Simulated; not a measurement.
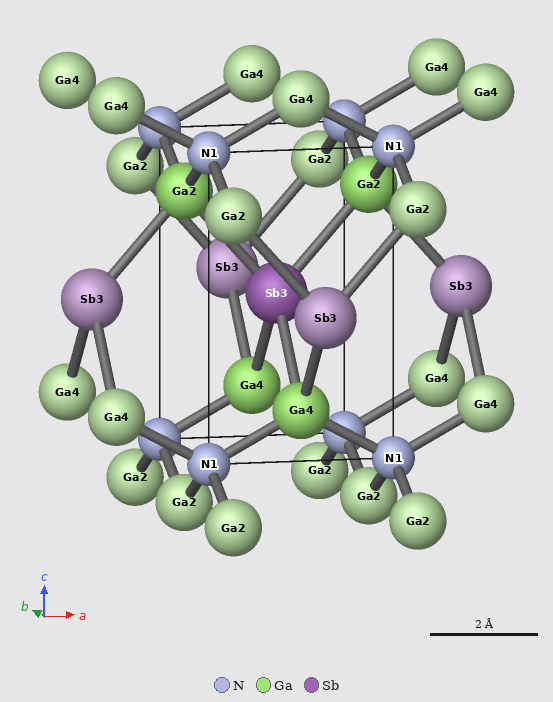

*The structure (ball-and-stick view of the cell of the calculation, seen slightly off an axis; neighbours outside the cell are drawn fainter; atoms are numbered from 1 in the order of the input).*

Near neighbours in the crystal (not all of them lie inside the picture): N has 4 Ga at 2.03 Å; Ga has 2 N at 2.03 Å and 2 Sb at 2.68 Å; Sb has 4 Ga at 2.68 Å.

Run report: Ga₂SbN, single-point calculation

- system: Ga₂SbN (4 atoms in the cell)
- method: independent-particle optics of PBE with spin-orbit coupling bands, plane waves, PAW

The structure was built on a prototype by a generator; it need not be a known phase. The run did not end well. The geometry comes from this level: r2SCAN. Figures and captions count atoms from 1; the log counts them from 0 in places.

### The input
```yaml
crystal:
  lattice:
    - [3.5796136366, 0.0, 0.0]
    - [0.0, 3.5796136366, 0.0]
    - [0.0, 0.0, 5.8943730514]
  atoms:
    - { symbol: "N", position: [0.0, 0.0, 0.0] }
    - { symbol: Ga, position: [0.0, 0.5, 0.837490526] }
    - { symbol: Sb, position: [0.5, 0.5, 0.5] }
    - { symbol: Ga, position: [0.5, 0.0, 0.162509474] }
kpoints:
  mp_grid: { grid: [6, 6, 4] }
hamiltonian:
  xc: pbe
scf:
  occupations: { method: fermi_dirac, width: 0.02 }
magnetization:
  noncollinear: true
  spin_orbit: true
output:
  optics: { e_range: [0, 12], de: 0.05, sigma: 0.1, bands: auto }
```

Machine: 4 threads of Intel Xeon (Sapphire Rapids), 16 GiB of memory available, shared host.

Launched with:
```bash
dft run input.yaml --threads 4 --pin off --max-ram 3686MiB --backend cpu --events-out ev --progress --plain --runs-dir out
```

### Output
```
Engine: dft, x86_64-unknown-linux-gnu
Pseudopotentials: kind: paw_fr
Pseudopotential: N, paw_fr, valence charge 5, recommended cutoff 420 eV (normal), N.paw#standard-fr
Pseudopotential: Ga, paw_fr, valence charge 13, recommended cutoff 420 eV (normal), Ga.paw#standard-fr
Pseudopotential: Sb, paw_fr, valence charge 15, recommended cutoff 420 eV (normal), Sb.paw#standard-fr
Functional definition: PBE
  parameter kappa = 0.804
  parameter beta = 0.06672455060314922
  exchange = pbe_x(kappa = kappa, mu = beta*pi^2/3)
  correlation = pbe_c(beta = beta)
non-collinear run that drives no moment, with spin-orbit: no starting moment large enough to seed its density (crystal.atoms[].spin), no starting occupations that ask for one, no magnetisation constraint and no magnetic field, so the semilocal B_xc is pinned to zero
Crystal: 4 atoms, lattice volume = 75.528 Å³
Basis set: ecut = 420 eV, 1487 PW (Γ)
Bands: 56, of which v1, the nominal top of the filled ones, is band 46 counted from 1 (45 counted from 0)
Symmetry: 8 space group operations + 8 with time reversal
Magnetic group: BNS 115.284 (UNI 944), of the structure as read, at distance tolerance 4.2e-5 Å
k-points: 30 of 144 (time reversal used)
Projection manifold: j_resolved (fully-relativistic pseudo-atomic orbitals)
Non-local potential: N, projectors of the file, l = 0: 2, l = 1: 4, l = 2: 2
Non-local potential: Ga, projectors of the file, l = 0: 2, l = 1: 4, l = 2: 6, l = 3: 2
Non-local potential: Sb, projectors of the file, l = 0: 2, l = 1: 4, l = 2: 4, l = 3: 4
PAW form: soft (Blöchl's): semilocal exchange-correlation on the pseudo side does not see the compensation charge
PAW one-centre angular grid: N, 110 points (default); XC on 64 Gauss nodes
PAW one-centre angular grid: Ga, 590 points (default); XC on 64 Gauss nodes
PAW one-centre angular grid: Sb, 590 points (default); XC on 96 Gauss nodes
Initial density: superposition of atomic densities (chi_scale 0.1, normalization cell, long waves kept (reshape's long-wave potential 0.15 eV rms))
Initial wavefunctions: pseudopotential atomic-orbital guess
Functional: x = pbe(κ = 0.804, μ = 0.2195149727645171), c = pbe(β = 0.06672455060314922)
SCF iter   1: F=—  HF=-14436.827988 eV  |F-HF|=—  |Δ(HF+E_count)|=         —  Δρ=4.13e-2  dr2=1.26e0  dr2_m=0.00e0 (ungated)  ethr=3.10e-3  |M|=0.00e0 ∫|m|=0.00e0 μB  |m|>n=0.0e0 m-floor=0.0e0 τ_xc=0.0e0  β_m=0.30  ⟨swp⟩=7.2  Hψ=8385  notcnv=0
preconditioner: auto → Resta (q_TF=auto, 2.512 Å⁻¹)  ε∞=4.1  [insulator: Δε(μ)=0.055 eV  Ē_g=14.552 eV  σ=0.020 eV  W_gap=0.54  n_scr=20 (ndim 8)  ℏωp=25.6 eV  f_vac=0.000  D(μ)=1.31/eV (n_scr^D=6)  ε∞_Penn≈4.1]
spin=Noncollinear: Resta preconditioning applied to the charge; magnetization (m_x, m_y, m_z) channels mix plain (no charge-response kernel on spin).
SCF iter   2: F=—  HF=-14436.645382 eV  |F-HF|=—  |Δ(HF+E_count)|=   1.83e-1  Δρ=2.79e-2  dr2=5.20e-1  dr2_m=0.00e0 (ungated)  ethr=2.74e-3  |M|=0.00e0 ∫|m|=0.00e0 μB  |m|>n=0.0e0 m-floor=0.0e0 τ_xc=0.0e0  β_m=0.53  ⟨swp⟩=1.9  Hψ=2073  notcnv=0  defer=96
preconditioner: auto → Kerker (q_TF=auto, 2.512 Å⁻¹)  [metal: Δε(μ)=0.030 eV  Ē_g=14.552 eV  σ=0.020 eV  W_gap=0.36  n_scr=20 (ndim 8)  ℏωp=25.6 eV  f_vac=0.000  D(μ)=1.42/eV (n_scr^D=6)]
spin=Noncollinear: Kerker preconditioning applied to the charge; magnetization (m_x, m_y, m_z) channels mix plain (no charge-response kernel on spin).
SCF iter   3: F=—  HF=-14436.543049 eV  |F-HF|=—  |Δ(HF+E_count)|=   1.02e-1  Δρ=8.97e-3  dr2=7.13e-2  dr2_m=0.00e0 (ungated)  ethr=1.13e-3  |M|=0.00e0 ∫|m|=0.00e0 μB  |m|>n=0.0e0 m-floor=0.0e0 τ_xc=0.0e0  β_m=0.62  ⟨swp⟩=2.0  Hψ=1957  notcnv=0  defer=112
SCF iter   4: F=—  HF=-14436.533417 eV  |F-HF|=—  |Δ(HF+E_count)|=   9.63e-3  Δρ=2.25e-3  dr2=4.80e-3  dr2_m=0.00e0 (ungated)  ethr=1.55e-4  |M|=0.00e0 ∫|m|=0.00e0 μB  |m|>n=0.0e0 m-floor=0.0e0 τ_xc=0.0e0  β_m=0.81  ⟨swp⟩=2.8  Hψ=2339  notcnv=0  defer=112
SCF iter   5: F=—  HF=-14436.534928 eV  |F-HF|=—  |Δ(HF+E_count)|=   1.51e-3  Δρ=1.32e-3  dr2=1.09e-3  dr2_m=0.00e0 (ungated)  ethr=1.04e-5  |M|=0.00e0 ∫|m|=0.00e0 μB  |m|>n=0.0e0 m-floor=0.0e0 τ_xc=0.0e0  β_m=0.70  ⟨swp⟩=2.0  Hψ=2957  notcnv=0  defer=112
SCF iter   6: F=—  HF=-14436.534560 eV  |F-HF|=—  |Δ(HF+E_count)|=   3.68e-4  Δρ=4.20e-4  dr2=1.74e-4  dr2_m=0.00e0 (ungated)  ethr=2.38e-6  |M|=0.00e0 ∫|m|=0.00e0 μB  |m|>n=0.0e0 m-floor=0.0e0 τ_xc=0.0e0  β_m=0.85  ⟨swp⟩=2.0  Hψ=2801  notcnv=0  defer=112
SCF iter   7: F=—  HF=-14436.534649 eV  |F-HF|=—  |Δ(HF+E_count)|=   8.89e-5  Δρ=1.54e-4  dr2=2.78e-5  dr2_m=0.00e0 (ungated)  ethr=3.78e-7  |M|=0.00e0 ∫|m|=0.00e0 μB  |m|>n=0.0e0 m-floor=0.0e0 τ_xc=0.0e0  β_m=0.92  ⟨swp⟩=2.1  Hψ=2472  notcnv=0  defer=112
SCF iter   8: F=—  HF=-14436.534652 eV  |F-HF|=—  |Δ(HF+E_count)|=   3.49e-6  Δρ=4.28e-5  dr2=3.17e-6  dr2_m=0.00e0 (ungated)  ethr=6.05e-8  |M|=0.00e0 ∫|m|=0.00e0 μB  |m|>n=0.0e0 m-floor=0.0e0 τ_xc=0.0e0  β_m=0.96  ⟨swp⟩=3.0  Hψ=2966  notcnv=0  defer=112
SCF iter   9: F=—  HF=-14436.534652 eV  |F-HF|=—  |Δ(HF+E_count)|=   2.26e-7  Δρ=1.71e-5  dr2=4.62e-7  dr2_m=0.00e0 (ungated)  ethr=6.89e-9  |M|=0.00e0 ∫|m|=0.00e0 μB  |m|>n=0.0e0 m-floor=0.0e0 τ_xc=0.0e0  β_m=0.98  ⟨swp⟩=2.0  Hψ=3006  notcnv=0  defer=112
SCF iter  10: F=—  HF=-14436.534652 eV  |F-HF|=—  |Δ(HF+E_count)|=   4.23e-9  Δρ=6.46e-6  dr2=6.48e-8  dr2_m=0.00e0 (ungated)  ethr=1.01e-9  |M|=0.00e0 ∫|m|=0.00e0 μB  |m|>n=0.0e0 m-floor=0.0e0 τ_xc=0.0e0  β_m=0.99  ⟨swp⟩=2.0  Hψ=1942  notcnv=0  defer=112
SCF iter  11: F=—  HF=-14436.534652 eV  |F-HF|=—  |Δ(HF+E_count)|=   3.59e-9  Δρ=5.73e-6  dr2=2.58e-8  dr2_m=0.00e0 (ungated)  ethr=1.41e-10  |M|=0.00e0 ∫|m|=0.00e0 μB  |m|>n=0.0e0 m-floor=0.0e0 τ_xc=0.0e0  β_m=0.85  ⟨swp⟩=2.0  Hψ=2646  notcnv=0  defer=112
SCF iter  12: F=—  HF=-14436.534652 eV  |F-HF|=—  |Δ(HF+E_count)|=   3.90e-9  Δρ=1.71e-6  dr2=3.90e-9  dr2_m=0.00e0 (ungated)  ethr=5.60e-11  |M|=0.00e0 ∫|m|=0.00e0 μB  |m|>n=0.0e0 m-floor=0.0e0 τ_xc=0.0e0  β_m=0.93  ⟨swp⟩=2.0  Hψ=2626  notcnv=0  defer=112
SCF iter  13: F=—  HF=-14436.534652 eV  |F-HF|=—  |Δ(HF+E_count)|=  8.22e-10  Δρ=6.26e-7  dr2=4.85e-10  dr2_m=0.00e0 (ungated)  ethr=8.48e-12  |M|=0.00e0 ∫|m|=0.00e0 μB  |m|>n=0.0e0 m-floor=0.0e0 τ_xc=0.0e0  β_m=0.96  ⟨swp⟩=2.0  Hψ=1835  notcnv=0  defer=112
SCF iter  14: F=—  HF=-14436.534652 eV  |F-HF|=—  |Δ(HF+E_count)|=  2.07e-10  Δρ=1.90e-7  dr2=4.23e-11  dr2_m=0.00e0 (ungated)  ethr=1.05e-12  |M|=0.00e0 ∫|m|=0.00e0 μB  |m|>n=0.0e0 m-floor=0.0e0 τ_xc=0.0e0  β_m=0.96  ⟨swp⟩=2.0  Hψ=2638  notcnv=0  defer=112
SCF iter  15: F=—  HF=-14436.534652 eV  |F-HF|=—  |Δ(HF+E_count)|=  9.09e-12  Δρ=1.59e-7  dr2=1.67e-11  dr2_m=0.00e0 (ungated)  ethr=1.00e-12  |M|=0.00e0 ∫|m|=0.00e0 μB  |m|>n=0.0e0 m-floor=0.0e0 τ_xc=0.0e0  β_m=0.85  ⟨swp⟩=9.9  Hψ=5825  notcnv=0
SCF iter  16: F=-14436.534652 eV  HF=-14436.534652 eV  |F-HF|=3.64e-12  |Δ(HF+E_count)|=  9.09e-12  Δρ=7.02e-8  dr2=4.42e-12  dr2_m=0.00e0 (ungated)  ethr=1.00e-12  |M|=0.00e0 ∫|m|=0.00e0 μB  |m|>n=0.0e0 m-floor=0.0e0 τ_xc=0.0e0  ⟨swp⟩=3.0  Hψ=3724  notcnv=0
SCF 1 converged in 16 iterations: F = -14436.534652 eV  dr2 = 4.42e-12
  greatest PAW one-centre occupation: 0.995 electrons in one spin orbital (limit 2), on the Sb atom at site 2 (counted from 0), in its partial waves of l = 2
```

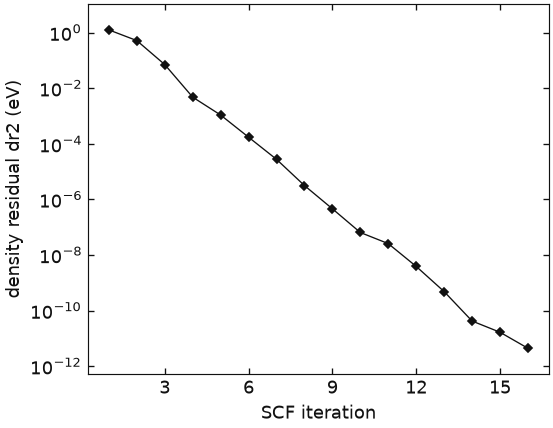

*Convergence of the self-consistent field: density residual dr2 against the SCF iteration.*

The residual falls at every step. The field converged; the run failed or was cut off later.

```
NSCF: frozen V_eff on 30 k-points
Optics k sum: 0 of 30 k-points
Optics k sum: 2 of 30 k-points
Optics k sum: 3 of 30 k-points
Optics k sum: 5 of 30 k-points
Optics k sum: 6 of 30 k-points
Optics k sum: 8 of 30 k-points
Optics k sum: 9 of 30 k-points
Optics k sum: 11 of 30 k-points
Optics k sum: 12 of 30 k-points
Optics k sum: 14 of 30 k-points
Optics k sum: 15 of 30 k-points
Optics k sum: 17 of 30 k-points
Optics k sum: 18 of 30 k-points
Optics k sum: 20 of 30 k-points
Optics k sum: 21 of 30 k-points
Optics k sum: 23 of 30 k-points
Optics k sum: 24 of 30 k-points
Optics k sum: 26 of 30 k-points
Optics k sum: 27 of 30 k-points
Optics k sum: 29 of 30 k-points
Optics k sum: 30 of 30 k-points
Optics k sum: 0 of 30 k-points
Optics k sum: 2 of 30 k-points
Optics k sum: 3 of 30 k-points
Optics k sum: 5 of 30 k-points
Optics k sum: 6 of 30 k-points
Optics k sum: 8 of 30 k-points
Optics k sum: 9 of 30 k-points
Optics k sum: 11 of 30 k-points
Optics k sum: 12 of 30 k-points
Optics k sum: 14 of 30 k-points
Optics k sum: 15 of 30 k-points
Optics k sum: 17 of 30 k-points
WARN: the run was ended behind the SCF: a stop after 17 completed k-points of the optical sum inside the mesh's cells. The result of record stands; what else was asked for is given out only as far as it was finished by then, or is formed of that. The run will not end as completed
SCF converged after 16 iterations
Magnetization: |M| = 0.0000 μB,  M = (+0.0000, +0.0000, +0.0000) μB
Absolute magnetization: 0.0000 μB (∫|m|)
  site 0: m = (+0.0000, +0.0000, +0.0000) μB, |m| = 0.0000 μB  (R = 0.84 Å)
  site 1: m = (+0.0000, +0.0000, +0.0000) μB, |m| = 0.0000 μB  (R = 0.84 Å)
  site 2: m = (+0.0000, +0.0000, +0.0000) μB, |m| = 0.0000 μB  (R = 1.10 Å)
  site 3: m = (+0.0000, +0.0000, +0.0000) μB, |m| = 0.0000 μB  (R = 0.84 Å)
Free energy (F): -14436.534652 eV
Harris-Foulkes:  -14436.534652 eV  (|F-HF|=3.64e-12)
Internal energy: -14436.533057 eV  (E = F + TS)
E sigma→0 (E₀):  -14436.533855 eV
Entropy (-TS):   -0.001595 eV (-0.399 meV/atom)
Fermi energy:    9.978991 eV
--- Per-component energies (eV) ---
  E_band       = -246.825917
  E_kinetic    = 566.669653
  E_local      = -5670.455895  (includes V_loc(G=0)·N_el)
  E_nonlocal   = 1261.288606
  E_hartree    = 2612.071428
  E_xc         = -335.806181
  E_vxc        = -287.416016  (∫ρ·V_xc dr)
  E_paw        = -8685.906969  (= ΣΔE_a)
  E_vpaw       = -1341.055023  (= ΣTr[D̂ρ^β])
  E_aug_tail   = -0.000103  (compensation charges beyond the density's cutoff)
  E_ewald      = -4184.393595
  E_smearing   = -0.001595  (= −TS)
  E_closure    = 0.000000  (closes the sum)
  Σ components = -14436.534652   (vs F -14436.534652, Δ=0.00e0)
--- Band table (eV; the first three rows and the last of 30) ---
  k-point 0: bands = ["-19.9339", "-19.9339", "-19.9282", "-19.9282", "-18.7055", "-18.7055", "-18.6907", "-18.6907", "-18.6840", "-18.6840", "-6.9297", "-6.9297", "-5.8633", "-5.8633", "-5.8444", "-5.8444", "-5.8064", "-5.8064", "-5.5929", "-5.5929", "-5.4387", "-5.4387", "-5.3768", "-5.3768", "-5.3646", "-5.3646", "-5.3532", "-5.3532", "-5.2889", "-5.2889", "-4.8592", "-4.8592", "-1.1739", "-1.1739", "2.1092", "2.1092", "5.5231", "5.5231", "5.5459", "5.5459", "7.4286", "7.4286", "8.2308", "8.2308", "10.4480", "10.4480", "10.9052", "10.9052", "12.2576", "12.2576", "13.3475", "13.3475", "14.7365", "14.7365", "14.9090", "14.9090"]
  k-point 1: bands = ["-19.9339", "-19.9339", "-19.9281", "-19.9281", "-18.7055", "-18.7055", "-18.6906", "-18.6906", "-18.6840", "-18.6840", "-6.9249", "-6.9249", "-5.8605", "-5.8605", "-5.8435", "-5.8435", "-5.8109", "-5.8109", "-5.5921", "-5.5921", "-5.4362", "-5.4362", "-5.3763", "-5.3763", "-5.3671", "-5.3671", "-5.3545", "-5.3545", "-5.2910", "-5.2910", "-4.8051", "-4.8051", "-1.5049", "-1.5049", "2.7937", "2.7937", "5.5598", "5.5598", "5.5864", "5.5864", "6.3026", "6.3026", "9.2276", "9.2276", "10.2545", "10.2545", "10.6697", "10.6697", "12.0834", "12.0834", "13.4056", "13.4056", "14.7625", "14.7625", "15.1770", "15.1770"]
  k-point 2: bands = ["-19.9339", "-19.9339", "-19.9281", "-19.9281", "-18.7055", "-18.7055", "-18.6906", "-18.6906", "-18.6840", "-18.6840", "-6.9201", "-6.9201", "-5.8572", "-5.8572", "-5.8425", "-5.8425", "-5.8157", "-5.8157", "-5.5914", "-5.5914", "-5.4335", "-5.4335", "-5.3732", "-5.3732", "-5.3730", "-5.3730", "-5.3552", "-5.3552", "-5.2931", "-5.2931", "-4.7458", "-4.7458", "-1.7859", "-1.7859", "3.7264", "3.7264", "5.2643", "5.2643", "5.5978", "5.5978", "5.6285", "5.6285", "9.9043", "9.9043", "10.2228", "10.2228", "10.4604", "10.4604", "11.5226", "11.5226", "13.8258", "13.8258", "14.6979", "14.6979", "15.0012", "15.0012"]
  k-point 29: bands = ["-19.9272", "-19.9272", "-19.9215", "-19.9215", "-18.7016", "-18.7016", "-18.6826", "-18.6826", "-18.6728", "-18.6728", "-6.6362", "-6.6362", "-5.8602", "-5.8602", "-5.8533", "-5.8533", "-5.7433", "-5.7433", "-5.5813", "-5.5813", "-5.4212", "-5.4212", "-5.3773", "-5.3773", "-5.3629", "-5.3629", "-5.3051", "-5.3051", "-5.2603", "-5.2603", "-3.8999", "-3.8999", "1.4894", "1.4894", "2.4756", "2.4756", "2.4913", "2.4913", "5.4551", "5.4551", "5.4621", "5.4621", "5.7462", "5.7462", "5.7717", "5.7717", "12.0407", "12.0407", "12.1553", "12.1553", "12.6442", "12.6442", "13.2757", "13.2757", "14.1610", "14.1610"]
Error: SIGTERM received: cancelled by the caller after 17 completed k-points of the optical sum inside the mesh's cells, in an analysis behind the self-consistent cycle: that cycle's result was reported, and what else the deck asks for behind it is given out only as far as it was finished by then, or is formed of that: a resume of the run directory makes the rest
```

### Outcome

```tsv
quantity	value
outcome	stopped at the time limit
space group (tolerance 0.01 Å)	P-4m2 (115)
electrons treated	46
free energy	−14436.5347 eV
Fermi energy	9.979 eV
net moment of the cell	0.00 μB
integrated absolute moment	0.00 μB
wall time	3.9 min (CPU time 9 min)
peak memory	2.1 GiB
```

### What went wrong

The run was cut off by its time limit, so the output is incomplete. Warnings of the run: an analysis step after the SCF failed.
